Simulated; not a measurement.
# Geometry relaxation, with input and output: Ga₄₆Na₂N₄₈ (part 1 of 2)

System: Ga₄₆Na₂N₄₈ (defect cell, 96 atoms in the cell).
Method: DFT, PBEsol, PAW, plane waves.

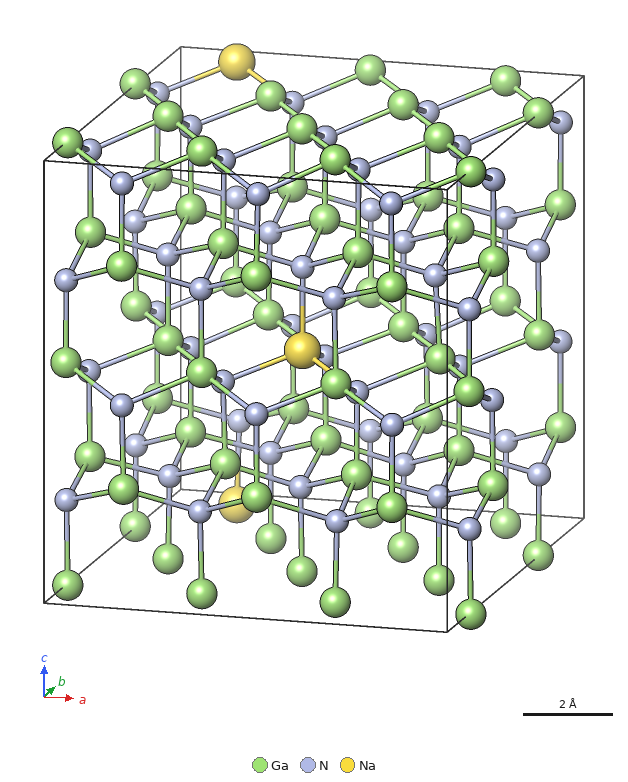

The starting structure (ball-and-stick view of the cell of the calculation, seen slightly off an axis). An atom can appear more than once, as a periodic image.

Input file
```yaml
crystal:
  lattice:
    - [9.548238, 0.000000, 0.000000]
    - [0.000000, 11.025355, 0.000000]
    - [0.000000, 0.000000, 10.371236]
  atoms:
    - { symbol: Ga, position: [0.168882, 0.084083, 0.247000] }
    - { symbol: Ga, position: [0.165091, 0.081381, 0.751606] }
    - { symbol: Ga, position: [0.001781, 0.330871, 0.246558] }
    - { symbol: Ga, position: [0.001557, 0.335441, 0.752018] }
    - { symbol: Ga, position: [0.500171, 0.081310, 0.251379] }
    - { symbol: Ga, position: [0.498054, 0.083910, 0.750264] }
    - { symbol: Ga, position: [0.335755, 0.336541, 0.250687] }
    - { symbol: Ga, position: [0.332232, 0.330845, 0.749528] }
    - { symbol: Ga, position: [0.165655, 0.582507, 0.247805] }
    - { symbol: Ga, position: [0.167389, 0.581790, 0.752386] }
    - { symbol: Ga, position: [0.997807, 0.834639, 0.248048] }
    - { symbol: Ga, position: [0.997977, 0.832566, 0.751641] }
    - { symbol: Ga, position: [0.835528, 0.081808, 0.250334] }
    - { symbol: Ga, position: [0.833760, 0.086169, 0.747726] }
    - { symbol: Ga, position: [0.662464, 0.332098, 0.248477] }
    - { symbol: Ga, position: [0.665615, 0.333210, 0.750461] }
    - { symbol: Ga, position: [0.500807, 0.585114, 0.250880] }
    - { symbol: Ga, position: [0.498435, 0.583101, 0.750578] }
    - { symbol: Ga, position: [0.337043, 0.830948, 0.247930] }
    - { symbol: Ga, position: [0.332069, 0.835600, 0.747262] }
    - { symbol: Ga, position: [0.831381, 0.583112, 0.249589] }
    - { symbol: Ga, position: [0.831779, 0.581631, 0.751833] }
    - { symbol: Ga, position: [0.668144, 0.832663, 0.247624] }
    - { symbol: Ga, position: [0.668797, 0.834879, 0.748986] }
    - { symbol: Ga, position: [0.997936, 0.166779, 0.501030] }
    - { symbol: Ga, position: [0.002978, 0.165082, 0.998417] }
    - { symbol: Ga, position: [0.334558, 0.166822, 0.500491] }
    - { symbol: Ga, position: [0.334338, 0.168960, 0.000068] }
    - { symbol: Ga, position: [0.165697, 0.419098, 0.496905] }
    - { symbol: Ga, position: [0.166770, 0.415580, 0.004496] }
    - { symbol: Ga, position: [0.003309, 0.663724, 0.501150] }
    - { symbol: Ga, position: [0.999317, 0.668334, 0.001710] }
    - { symbol: Ga, position: [0.668746, 0.163543, 0.497823] }
    - { symbol: Ga, position: [0.666048, 0.166126, 0.003100] }
    - { symbol: Ga, position: [0.499019, 0.415358, 0.997813] }
    - { symbol: Ga, position: [0.330626, 0.665266, 0.502140] }
    - { symbol: Ga, position: [0.337855, 0.662534, 0.997887] }
    - { symbol: Ga, position: [0.164852, 0.915301, 0.501430] }
    - { symbol: Ga, position: [0.839999, 0.419637, 0.499465] }
    - { symbol: Ga, position: [0.838062, 0.417612, 0.999353] }
    - { symbol: Ga, position: [0.665673, 0.666021, 0.497205] }
    - { symbol: Ga, position: [0.665226, 0.664811, 0.999005] }
    - { symbol: Ga, position: [0.500841, 0.913453, 0.499880] }
    - { symbol: Ga, position: [0.498365, 0.916128, 0.001528] }
    - { symbol: Ga, position: [0.831871, 0.919713, 0.501010] }
    - { symbol: Ga, position: [0.833371, 0.917848, 0.998873] }
    - { symbol: N, position: [0.000151, 0.164264, 0.190953] }
    - { symbol: N, position: [0.998729, 0.166420, 0.686938] }
    - { symbol: N, position: [0.331910, 0.162056, 0.187571] }
    - { symbol: N, position: [0.333102, 0.166029, 0.689418] }
    - { symbol: N, position: [0.169608, 0.418996, 0.190652] }
    - { symbol: N, position: [0.165960, 0.416150, 0.691553] }
    - { symbol: N, position: [0.001869, 0.666289, 0.185504] }
    - { symbol: N, position: [0.998753, 0.667538, 0.690268] }
    - { symbol: N, position: [0.670727, 0.165207, 0.186775] }
    - { symbol: N, position: [0.663913, 0.165478, 0.690371] }
    - { symbol: N, position: [0.495227, 0.415402, 0.188111] }
    - { symbol: N, position: [0.500404, 0.416003, 0.685602] }
    - { symbol: N, position: [0.334864, 0.668450, 0.189762] }
    - { symbol: N, position: [0.334440, 0.665788, 0.687970] }
    - { symbol: N, position: [0.173948, 0.914422, 0.188161] }
    - { symbol: N, position: [0.165458, 0.917737, 0.691256] }
    - { symbol: N, position: [0.837132, 0.420617, 0.188214] }
    - { symbol: N, position: [0.829731, 0.414343, 0.688559] }
    - { symbol: N, position: [0.666989, 0.663588, 0.186176] }
    - { symbol: N, position: [0.665752, 0.665128, 0.689011] }
    - { symbol: N, position: [0.498462, 0.914521, 0.186929] }
    - { symbol: N, position: [0.499252, 0.917137, 0.685810] }
    - { symbol: N, position: [0.835198, 0.915186, 0.185587] }
    - { symbol: N, position: [0.833156, 0.916093, 0.689535] }
    - { symbol: N, position: [0.165870, 0.080080, 0.437354] }
    - { symbol: N, position: [0.166102, 0.080662, 0.938568] }
    - { symbol: N, position: [0.999411, 0.330281, 0.439529] }
    - { symbol: N, position: [0.001985, 0.331724, 0.937668] }
    - { symbol: N, position: [0.498876, 0.082919, 0.438540] }
    - { symbol: N, position: [0.502041, 0.084833, 0.935479] }
    - { symbol: N, position: [0.330540, 0.333307, 0.436632] }
    - { symbol: N, position: [0.334012, 0.330665, 0.937426] }
    - { symbol: N, position: [0.166332, 0.583654, 0.437054] }
    - { symbol: N, position: [0.165033, 0.583527, 0.937343] }
    - { symbol: N, position: [0.998338, 0.832256, 0.442348] }
    - { symbol: N, position: [0.999428, 0.832548, 0.937525] }
    - { symbol: N, position: [0.835980, 0.081726, 0.436971] }
    - { symbol: N, position: [0.833709, 0.081197, 0.936914] }
    - { symbol: N, position: [0.664420, 0.331668, 0.435258] }
    - { symbol: N, position: [0.668037, 0.331325, 0.938439] }
    - { symbol: N, position: [0.497715, 0.585460, 0.439752] }
    - { symbol: N, position: [0.499631, 0.584928, 0.935060] }
    - { symbol: N, position: [0.333988, 0.831704, 0.434457] }
    - { symbol: N, position: [0.333970, 0.831966, 0.938658] }
    - { symbol: N, position: [0.833195, 0.583426, 0.439022] }
    - { symbol: N, position: [0.832761, 0.584189, 0.935662] }
    - { symbol: N, position: [0.666568, 0.829797, 0.436554] }
    - { symbol: N, position: [0.668847, 0.833387, 0.939057] }
    - { symbol: Na, position: [0.499643, 0.416982, 0.496647] }
    - { symbol: Na, position: [0.166947, 0.917252, 0.997885] }
  symmetry: { detect: false }
kpoints:
  mp_grid: { grid: [1, 1, 1], shift: [0.25, 0.25, 0.25] }
hamiltonian:
  xc: pbesol
scf:
  occupations: { method: fermi_dirac, width: 0.01 }
relax:
  f_tol: 0.03
  max_steps: 80
  escape_saddle: false
  adjacent_minimum: "off"
output:
  forces: true
  eigenvalues: true
  populations: true
```

Hardware: 1 × NVIDIA H100 80GB HBM3, 4 threads of AMD EPYC, 45 GiB of memory available, shared host.

Run as:
```bash
dft run in.yaml --threads 4 --pin off --max-ram 42750MiB --runs-dir r --events-out ev --progress --plain --backend cuda --devices 0, --max-vram 37GiB
```

The program's output
```
Pseudopotentials: kind: paw
Functional definition: PBEsol
  exchange = pbesol_x
  correlation = pbesol_c
Crystal: 96 atoms, lattice volume = 1091.808 Å³
Basis set: ecut = 420 eV, 21341 PW (Γ), exchange–correlation on 128×150×144 points (8 copies of the dense FFT grid, shifted against one another)
Bands: 524, of which v1, the nominal top of the filled ones, is band 428 counted from 1 (427 counted from 0)
Symmetry: 1 space group operations
k-points: 1
Non-local potential: Ga, projectors of the file, l = 0: 2, l = 1: 2, l = 2: 3, l = 3: 1
Non-local potential: N, projectors of the file, l = 0: 2, l = 1: 2, l = 2: 1
Non-local potential: Na, projectors of the file, l = 0: 3, l = 1: 2, l = 2: 1
PAW form: soft (Blöchl's): semilocal exchange-correlation on the pseudo side does not see the compensation charge
PAW frozen core: Ga, regenerated for the run's functional, and the local potential with it (the file was generated under x = pbe(κ = 0.804, μ = 0.2195149727645171), c = pbe(β = 0.06672455060314922))
PAW frozen core: N, regenerated for the run's functional, and the local potential with it (the file was generated under x = pbe(κ = 0.804, μ = 0.2195149727645171), c = pbe(β = 0.06672455060314922))
PAW frozen core: Na, regenerated for the run's functional, and the local potential with it (the file was generated under x = pbe(κ = 0.804, μ = 0.2195149727645171), c = pbe(β = 0.06672455060314922))
PAW one-centre angular grid: Ga, 590 points (default); XC on 64 Gauss nodes
PAW one-centre angular grid: N, 110 points (default); XC on 64 Gauss nodes
PAW one-centre angular grid: Na, 110 points (default); XC on 64 Gauss nodes
Initial density: superposition of atomic densities (neutral atoms: chi_scale 0, normalization atom), corrected by the library's trained network
Initial wavefunctions: pseudopotential atomic-orbital guess
Functional: x = pbesol(κ = 0.804, μ = 0.12345679012345678), c = pbesol(β = 0.046)
SCF iter   1: F=—  HF=-193348.675243 eV  |F-HF|=—  |Δ(HF+E_count)|=         —  Δρ=2.15e-2  dr2=8.31e0  ethr=1.77e-3  ⟨swp⟩=6.0  Hψ=2215  notcnv=0
preconditioner: auto → Resta (q_TF=auto, 2.620 Å⁻¹)  ε∞=5.0  [insulator: Δε(μ)=0.082 eV  Ē_g=16.476 eV  σ=0.010 eV  W_gap=0.97  n_scr=330 (ndim 8)  ℏωp=32.8 eV  f_vac=0.009  D(μ)=6.37/eV (n_scr^D=18)  ε∞_Penn≈5.0]
SCF iter   2: F=—  HF=-193347.708793 eV  |F-HF|=—  |Δ(HF+E_count)|=   9.66e-1  Δρ=1.72e-2  dr2=6.24e0  ethr=9.70e-4  ⟨swp⟩=2.0  Hψ=610  notcnv=0  defer=87
SCF iter   3: F=—  HF=-193347.511976 eV  |F-HF|=—  |Δ(HF+E_count)|=   1.97e-1  Δρ=1.26e-2  dr2=4.00e0  ethr=7.30e-4  ⟨swp⟩=2.0  Hψ=441  notcnv=0  defer=87
SCF iter   4: F=—  HF=-193347.372126 eV  |F-HF|=—  |Δ(HF+E_count)|=   1.40e-1  Δρ=6.42e-3  dr2=5.60e-1  ethr=4.68e-4  ⟨swp⟩=1.0  Hψ=603  notcnv=0  defer=87
SCF iter   5: F=—  HF=-193347.344404 eV  |F-HF|=—  |Δ(HF+E_count)|=   2.77e-2  Δρ=2.97e-3  dr2=1.41e-1  ethr=6.54e-5  ⟨swp⟩=1.0  Hψ=437  notcnv=0  defer=87
SCF iter   6: F=—  HF=-193347.342165 eV  |F-HF|=—  |Δ(HF+E_count)|=   2.24e-3  Δρ=3.80e-3  dr2=3.10e-1  ethr=1.65e-5  ⟨swp⟩=2.0  Hψ=819  notcnv=0  defer=87
SCF iter   7: F=—  HF=-193347.337861 eV  |F-HF|=—  |Δ(HF+E_count)|=   4.30e-3  Δρ=1.94e-3  dr2=8.24e-2  ethr=1.65e-5  ⟨swp⟩=1.0  Hψ=437  notcnv=0  defer=87
SCF iter   8: F=—  HF=-193347.336672 eV  |F-HF|=—  |Δ(HF+E_count)|=   1.19e-3  Δρ=8.24e-4  dr2=1.38e-2  ethr=9.62e-6  ⟨swp⟩=1.0  Hψ=437  notcnv=0  defer=87
SCF iter   9: F=—  HF=-193347.334041 eV  |F-HF|=—  |Δ(HF+E_count)|=   2.63e-3  Δρ=2.43e-4  dr2=1.10e-3  ethr=1.61e-6  ⟨swp⟩=1.0  Hψ=437  notcnv=0  defer=87
SCF iter  10: F=—  HF=-193347.334000 eV  |F-HF|=—  |Δ(HF+E_count)|=   4.11e-5  Δρ=1.61e-4  dr2=4.93e-4  ethr=1.29e-7  ⟨swp⟩=2.0  Hψ=439  notcnv=0  defer=87
SCF iter  11: F=—  HF=-193347.333988 eV  |F-HF|=—  |Δ(HF+E_count)|=   1.20e-5  Δρ=7.28e-5  dr2=1.31e-4  ethr=5.75e-8  ⟨swp⟩=1.0  Hψ=437  notcnv=0  defer=87
SCF iter  12: F=—  HF=-193347.333986 eV  |F-HF|=—  |Δ(HF+E_count)|=   2.76e-6  Δρ=3.30e-5  dr2=3.08e-5  ethr=1.53e-8  ⟨swp⟩=1.0  Hψ=437  notcnv=0  defer=87
SCF iter  13: F=-193347.333978 eV  HF=-193347.333985 eV  |F-HF|=6.44e-6  |Δ(HF+E_count)|=   6.68e-7  Δρ=1.67e-5  dr2=6.86e-6  ethr=2.63e-9  ⟨swp⟩=10.0  Hψ=2077  notcnv=0
SCF 1 converged in 13 iterations: F = -193347.333978 eV  dr2 = 6.86e-6
  greatest PAW one-centre occupation: 1.002 electrons in one spin orbital (limit 2), on the Na atom at site 95 (counted from 0), in its partial waves of l = 1
relax step   1: F+E_penalty+E_count = -193347.33397842 eV  Δ(F+E_penalty+E_count) = +0.000e0 eV  max|allowed force component| = 4.161e0 eV/Å  Δτ_max = 0.0000 Å  (13 SCF iters, dr2 threshold 2.25e-5 eV, accepted)
Initial density: handed on by an earlier stage of this run
Initial wavefunctions: those handed on with the density
iter 1 solved again at ethr=9.79e-5 eV; its pass at ethr=3.10e-3 eV (dr2=8.38e-1 eV) is discarded
SCF iter   1: F=—  HF=-193350.313167 eV  |F-HF|=—  |Δ(HF+E_count)|=         —  Δρ=8.05e-3  dr2=8.10e-1  ethr=9.79e-5  ⟨swp⟩=1.0  Hψ=1324  notcnv=0  defer=89
preconditioner: auto → Kerker (q_TF=auto, 2.620 Å⁻¹)  [metal: Δε(μ)=0.021 eV  Ē_g=16.552 eV  σ=0.010 eV  W_gap=0.48  n_scr=330 (ndim 8)  ℏωp=32.8 eV  f_vac=0.008  D(μ)=81.27/eV (n_scr^D=906)]
SCF iter   2: F=—  HF=-193350.242680 eV  |F-HF|=—  |Δ(HF+E_count)|=   7.05e-2  Δρ=3.81e-3  dr2=1.24e-1  ethr=9.46e-5  ⟨swp⟩=2.0  Hψ=444  notcnv=0  defer=89
SCF iter   3: F=—  HF=-193350.220342 eV  |F-HF|=—  |Δ(HF+E_count)|=   2.23e-2  Δρ=2.10e-3  dr2=1.02e-1  ethr=1.44e-5  ⟨swp⟩=2.0  Hψ=819  notcnv=0  defer=89
SCF iter   4: F=—  HF=-193350.213470 eV  |F-HF|=—  |Δ(HF+E_count)|=   6.87e-3  Δρ=6.62e-4  dr2=1.09e-2  ethr=1.19e-5  ⟨swp⟩=2.0  Hψ=446  notcnv=0  defer=89
relax step   2: F+E_penalty+E_count = -193350.21006617 eV  Δ(F+E_penalty+E_count) = -2.876e0 eV  max|allowed force component| = 2.285e0 eV/Å  Δτ_max = 0.1084 Å  (10 SCF iters, dr2 threshold 1.00e-4 eV, accepted)
preconditioner: auto → Kerker (q_TF=auto, 2.620 Å⁻¹)  [metal: Δε(μ)=0.019 eV  Ē_g=16.581 eV  σ=0.010 eV  W_gap=0.44  n_scr=330 (ndim 8)  ℏωp=32.8 eV  f_vac=0.009  D(μ)=82.15/eV (n_scr^D=942)]
relax step   3: F+E_penalty+E_count = -193351.66739014 eV  Δ(F+E_penalty+E_count) = -1.457e0 eV  max|allowed force component| = 2.636e-1 eV/Å  Δτ_max = 0.1675 Å  (9 SCF iters, dr2 threshold 1.00e-4 eV, accepted)
preconditioner: auto → Kerker (q_TF=auto, 2.620 Å⁻¹)  [metal: Δε(μ)=0.012 eV  Ē_g=16.589 eV  σ=0.010 eV  W_gap=0.30  n_scr=330 (ndim 8)  ℏωp=32.8 eV  f_vac=0.010  D(μ)=94.24/eV (n_scr^D=1136)]
relax step   4: F+E_penalty+E_count = -193351.68567759 eV  Δ(F+E_penalty+E_count) = -1.829e-2 eV  max|allowed force component| = 1.325e-1 eV/Å  Δτ_max = 0.0599 Å  (11 SCF iters, dr2 threshold 4.34e-6 eV, accepted)
preconditioner: auto → Kerker (q_TF=auto, 2.620 Å⁻¹)  [metal: Δε(μ)=0.019 eV  Ē_g=16.585 eV  σ=0.010 eV  W_gap=0.45  n_scr=330 (ndim 8)  ℏωp=32.8 eV  f_vac=0.010  D(μ)=83.92/eV (n_scr^D=966)]
relax step   5: F+E_penalty+E_count = -193351.69953644 eV  Δ(F+E_penalty+E_count) = -1.386e-2 eV  max|allowed force component| = 6.446e-2 eV/Å  Δτ_max = 0.0191 Å  (11 SCF iters, dr2 threshold 1.10e-6 eV, accepted)
preconditioner: auto → Kerker (q_TF=auto, 2.620 Å⁻¹)  [metal: Δε(μ)=0.011 eV  Ē_g=16.583 eV  σ=0.010 eV  W_gap=0.26  n_scr=330 (ndim 8)  ℏωp=32.8 eV  f_vac=0.010  D(μ)=97.46/eV (n_scr^D=1198)]
SCF iter   3: F=—  HF=-193351.701379 eV  |F-HF|=—  |Δ(HF+E_count)|=   2.20e-3  Δρ=1.60e-4  dr2=3.90e-4  ethr=6.84e-8  ⟨swp⟩=1.0  Hψ=435  notcnv=0  defer=89
SCF iter   4: F=—  HF=-193351.701343 eV  |F-HF|=—  |Δ(HF+E_count)|=   3.63e-5  Δρ=5.69e-5  dr2=8.25e-5  ethr=4.55e-8  ⟨swp⟩=2.0  Hψ=816  notcnv=0  defer=89
SCF iter   5: F=—  HF=-193351.701337 eV  |F-HF|=—  |Δ(HF+E_count)|=   5.73e-6  Δρ=4.82e-5  dr2=5.90e-5  ethr=9.64e-9  ⟨swp⟩=1.0  Hψ=435  notcnv=0  defer=89
SCF iter   6: F=—  HF=-193351.701334 eV  |F-HF|=—  |Δ(HF+E_count)|=   3.22e-6  Δρ=2.39e-5  dr2=1.55e-5  ethr=6.89e-9  ⟨swp⟩=1.0  Hψ=435  notcnv=0  defer=89
SCF iter   7: F=—  HF=-193351.701333 eV  |F-HF|=—  |Δ(HF+E_count)|=   5.76e-7  Δρ=1.29e-5  dr2=4.97e-6  ethr=1.81e-9  ⟨swp⟩=1.0  Hψ=435  notcnv=0  defer=89
SCF iter   8: F=—  HF=-193351.701333 eV  |F-HF|=—  |Δ(HF+E_count)|=   2.17e-7  Δρ=6.86e-6  dr2=1.39e-6  ethr=5.80e-10  ⟨swp⟩=1.0  Hψ=435  notcnv=0  defer=89
SCF iter   9: F=-193351.701333 eV  HF=-193351.701333 eV  |F-HF|=1.69e-7  |Δ(HF+E_count)|=   1.27e-7  Δρ=2.09e-6  dr2=1.88e-7  ethr=1.15e-10  ⟨swp⟩=8.0  Hψ=1918  notcnv=0
SCF 6 converged in 9 iterations: F = -193351.701333 eV  dr2 = 1.88e-7
  greatest PAW one-centre occupation: 1.000 electrons in one spin orbital (limit 2), on the Na atom at site 94 (counted from 0), in its partial waves of l = 0
relax step   6: F+E_penalty+E_count = -193351.70133287 eV  Δ(F+E_penalty+E_count) = -1.796e-3 eV  max|allowed force component| = 6.054e-3 eV/Å  Δτ_max = 0.0057 Å  (9 SCF iters, dr2 threshold 9.84e-7 eV, accepted)
iter 1 solved again at ethr=5.04e-11 eV; its pass at ethr=3.10e-3 eV (dr2=4.32e-7 eV) is discarded
SCF iter   1: F=—  HF=-193351.701297 eV  |F-HF|=—  |Δ(HF+E_count)|=         —  Δρ=4.30e-6  dr2=4.27e-7  ethr=5.04e-11  ⟨swp⟩=2.0  Hψ=1635  notcnv=0
preconditioner: auto → Kerker (q_TF=auto, 2.620 Å⁻¹)  [metal: Δε(μ)=0.012 eV  Ē_g=16.583 eV  σ=0.010 eV  W_gap=0.30  n_scr=330 (ndim 8)  ℏωp=32.8 eV  f_vac=0.010  D(μ)=95.65/eV (n_scr^D=1152)]
SCF iter   2: F=—  HF=-193351.701333 eV  |F-HF|=—  |Δ(HF+E_count)|=   3.63e-5  Δρ=4.27e-6  dr2=3.66e-7  ethr=4.99e-11  ⟨swp⟩=3.0  Hψ=1286  notcnv=0
SCF iter   3: F=—  HF=-193351.701333 eV  |F-HF|=—  |Δ(HF+E_count)|=   7.36e-9  Δρ=1.61e-6  dr2=1.15e-7  ethr=4.27e-11  ⟨swp⟩=1.0  Hψ=435  notcnv=0
iter 4 did not close the SCF: its close was put off for the readings that it lacked (scf_convergence_deferred on its scf_iter line)
SCF iter   4: F=-193351.701333 eV  HF=-193351.701333 eV  |F-HF|=6.09e-8  |Δ(HF+E_count)|=   8.24e-9  Δρ=1.76e-6  dr2=6.94e-8  ethr=1.34e-11  ⟨swp⟩=2.0  Hψ=864  notcnv=0
iter 5 did not close the SCF: its close was put off for the readings that it lacked (scf_convergence_deferred on its scf_iter line)
SCF iter   5: F=-193351.701333 eV  HF=-193351.701333 eV  |F-HF|=6.12e-8  |Δ(HF+E_count)|=   7.22e-9  Δρ=1.85e-6  dr2=7.12e-8  ethr=8.11e-12  ⟨swp⟩=1.0  Hψ=435  notcnv=0
SCF iter   6: F=-193351.701333 eV  HF=-193351.701333 eV  |F-HF|=1.39e-8  |Δ(HF+E_count)|=  6.11e-10  Δρ=9.43e-7  dr2=1.75e-8  ethr=8.11e-12  ⟨swp⟩=1.0  Hψ=963  notcnv=0
SCF 7 converged in 6 iterations: F = -193351.701333 eV  dr2 = 1.75e-8
relax step   7: F+E_penalty+E_count = -193351.70133300 eV  Δ(F+E_penalty+E_count) = -1.280e-7 eV  max|allowed force component| = 6.091e-3 eV/Å  Δτ_max = 0.0000 Å  (6 SCF iters, accepted)
```

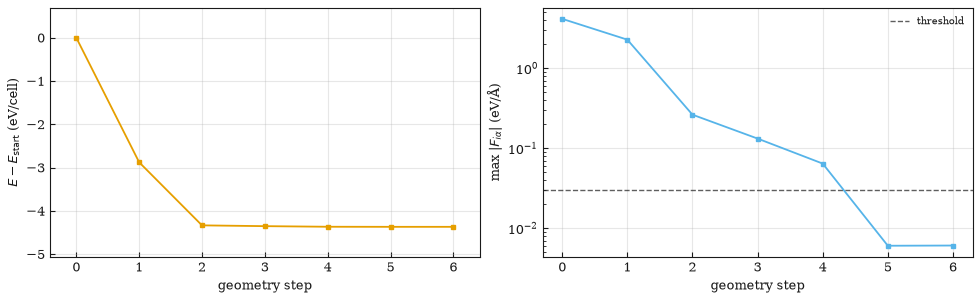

Progress of the relaxation, step by step (the first geometry is step 0 here and step 1 in the log).

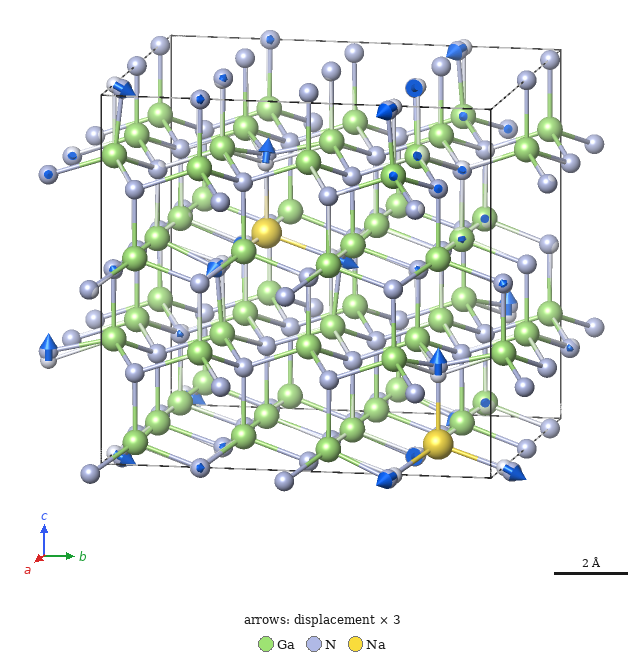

Start (faint) and end (solid) with the displacements as blue arrows, magnified 3 times (ball-and-stick view of the cell of the calculation (origin shifted), with bonded neighbours outside it, seen slightly off an axis). The largest moves, 0.28 Å, are those of N72 and N85. By element the largest moves are N 0.28 Å, Ga 0.07 Å, Na 0.02 Å. The cell doesn't change. Distances before and after: N72–Na96 1.904 → 2.199 Å, N85–Na95 1.940 → 2.205 Å, N58–Na95 1.960 → 2.217 Å, N87–Na95 1.949 → 2.200 Å. Among the angles that change: Ga37–N90–Na96 112.0° → 102.2°, N83–Ga33–N85 110.4° → 102.1°, Ga17–N87–Ga41 107.3° → 115.3°. The energy falls by 4.367 eV per cell of the calculation in 6 geometry steps. The largest force component goes from 4.2 to 0.0061 eV/Å. (Atoms are counted from 1 in the order of the input.)

Cost: the PBEsol relaxation behind this (96 atoms in its input) took 16 s (wall time) on one NVIDIA H100 GPU, with 4 threads of AMD EPYC 7R13. The machine was shared with other jobs. The program was a development build.
